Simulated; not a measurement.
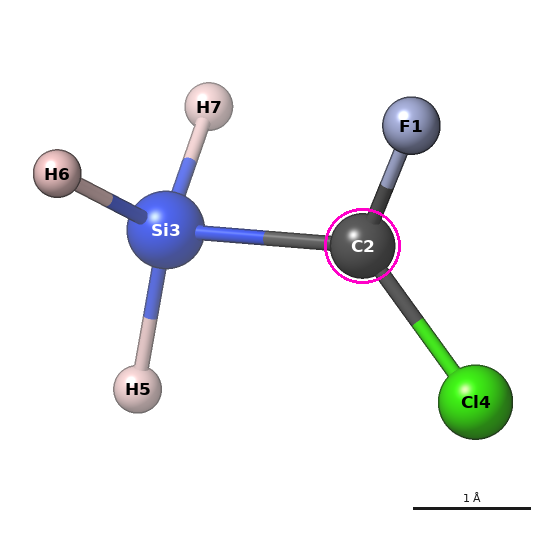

Orthographic view. Atoms fade into the background with distance from the viewer. Charge +1, singlet. The computed structure is the end point of a PBE-D4/def2-SVP optimisation. No frequency run is at hand to confirm it as a minimum.

### Which atoms are bonded to the circled atom?

The circled atom is C2; it is bonded to F1, Si3, Cl4.

### Of Si3 and H6, which is nearer the viewer?

H6; the bond to Si3 points away from the viewer, so it looks shorter than its 1.50 Å.

### Which atom is nearest the viewer?

F1, 1.2 Å in front of the mean position.

### Which atom is farthest from the viewer?

H7, 1.5 Å behind the mean position.

Run time: the calculation behind this (7 atoms in its input) needed 16 s (wall time) on 2 threads of Arm Neoverse V1. The host was shared, and the program was a development build.
